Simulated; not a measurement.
CH7NOSi···HCl

```xyz
13

Si   -0.5515    0.0590    1.0697
N     0.2345   -0.4963   -0.4386
C     0.0562    0.2264   -1.6926
H    -0.1774    1.4735    1.2548
H    -0.0516   -0.8704    2.1181
O    -2.2205    0.0946    1.0161
H     2.2211   -0.0032    0.6353
Cl    2.8015    0.4408    1.7308
H     0.3150   -1.5032   -0.5564
H     0.1101    1.3090   -1.4903
H    -0.9143    0.0321   -2.1891
H     0.8591   -0.0127   -2.4105
H    -2.6820   -0.7500    0.9527
```

Not at a stationary point (largest force 1.0 eV/Å).

Computed with an electronic-structure code, RKS B3LYP-D4/def2-SVP.

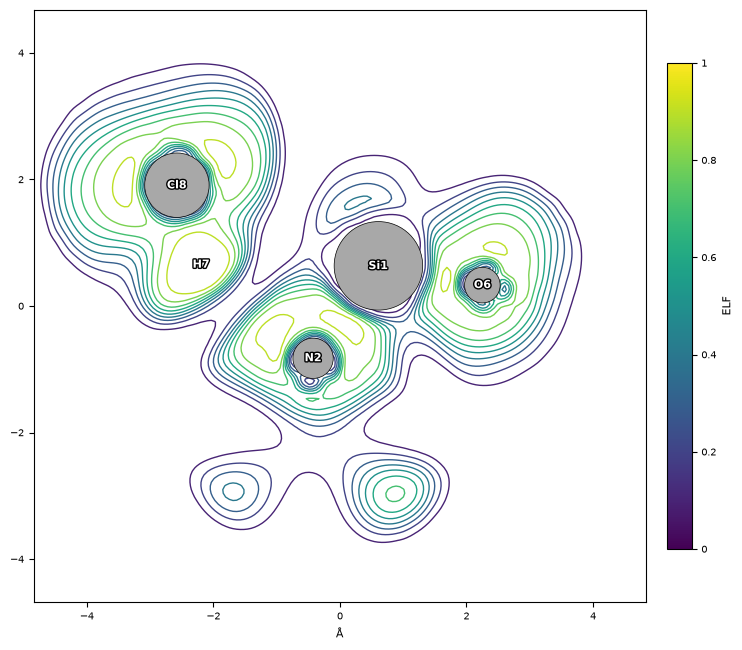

Figure 1. Electron localisation function on the plane of atoms N2, Si1 and O6. Grey discs cover the atomic cores.

Question: Describe what can be read from this map.

Answer:
- The section cuts through Si, N, O, H and Cl sites.
- N2···H7 (2.31 Å): the ELF dips to about 0.15 between them.
- Si–O (1.67 Å): the ELF peaks at about 0.90 between the atoms, as expected for a polar covalent bond.
- Si–N (1.79 Å): the ELF peaks at about 0.95 between the atoms: a polar covalent bond.
- The ELF also peaks beside O6 and Cl8, away from the bonds: lone-pair regions.

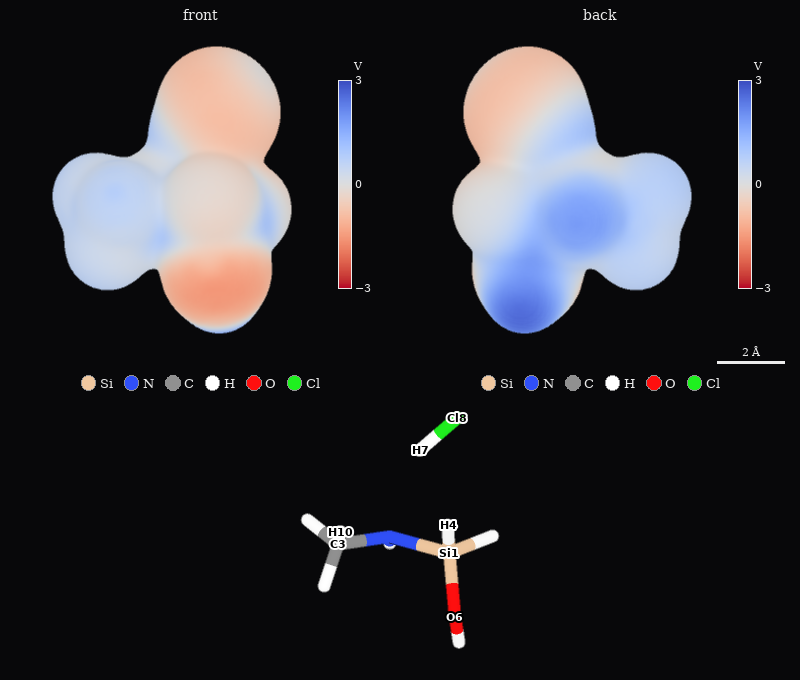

Figure 2. The molecular electrostatic potential painted on the density surface at 0.002 e/bohr³, seen from the front and from behind; the colour scale runs from red (negative) to blue (positive). The bare structure is drawn below in the same view.

Question: Describe the electrostatic potential map.

Answer: The most negative region (about −1.5 V) lies over O6, the most positive (about +2.5 V) over H13. O6 is a likely acceptor of a hydrogen bond.

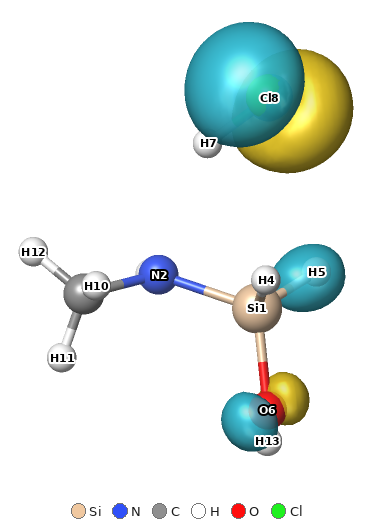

Figure 3. The HOMO−1 at ±0.15 Å⁻³ᐟ² (yellow and cyan are the two phases), seen at a tilt.

Question: What is the character of this orbital?

Answer: Its weight (Hirshfeld) is mainly on Cl8 (about 80 %) and O6 (about 5 %); largely a lone pair of Cl8. Its energy is −8.18 eV.

Run time: the B3LYP-D4/def2-SVP relaxation behind this (13 atoms in its input) took 22 s of wall time on 2 threads of AMD EPYC 9R45 (Zen 5), with a peak memory of 0.3 GiB. Command: `dft run input.yaml --threads 2 --pin off --max-ram 3072MiB --backend cpu --events-out ev --progress --plain --runs-dir out`. The host was shared with other jobs. The program was a development build.
